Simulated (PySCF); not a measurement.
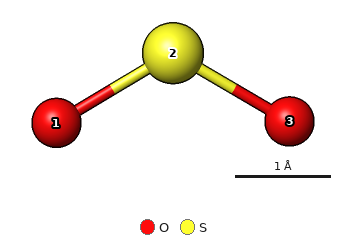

*The structure (ball-and-stick view, seen at a tilt; atoms are numbered from 1 in the order of the input).*

## SO$_{2}$: single-point calculation

SO$_{2}$, SMILES O=S=O, computed with SVWN5/def2-TZVPP, RKS (PySCF 2.14.0).

The geometry was optimised with PBE0-D4/def2-TZVP.

Log:
```
converged SCF energy = -546.308970024114
Final energy -546.3089700241144
```

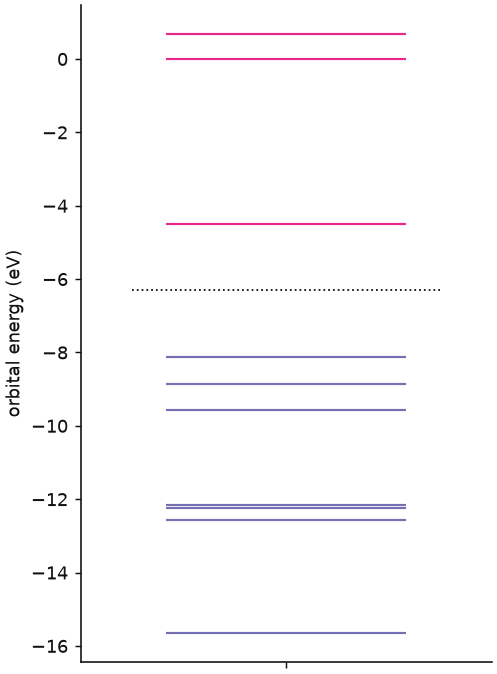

*Orbital energies near the frontier; the dotted line parts filled from empty levels, and levels within 0.02 eV of each other stand side by side.*

Highest filled −8.12 eV, lowest empty −4.49 eV, 3.63 eV apart.

This output came from the following input.

Input (input.py):
```python
from pyscf import gto, dft

mol = gto.Mole()
mol.atom = '''
O       -0.973593       0.649847      -0.439690
S        0.261864       0.347338       0.216544
O        0.693544      -1.015609       0.283999
'''
mol.basis = 'def2-tzvpp'
mol.max_memory = 1860
mol.verbose = 3
mol.spin = 0
mol.build()

ks = dft.RKS(mol)
ks.xc = 'svwn'
ks.grids.level = 5
ks.conv_tol = 1e-10
ks.kernel()
if not ks.converged:
    ks = ks.newton().run(ks.mo_coeff, ks.mo_occ)

e_tot = ks.e_tot
print('Final energy', e_tot)
```

Run as:
```bash
OMP_NUM_THREADS=1 python input.py
```

Results in brief:

```csv
quantity,value
outcome,converged
total energy,−546.308970 hartree
basis functions,104
HOMO,−8.12 eV
LUMO,−4.49 eV
dipole moment,1.59 D
hardware,"1 thread of Arm Neoverse V1, 24 GiB of memory available, shared host"
wall time,7.5 s
peak memory,0.34 GiB
```
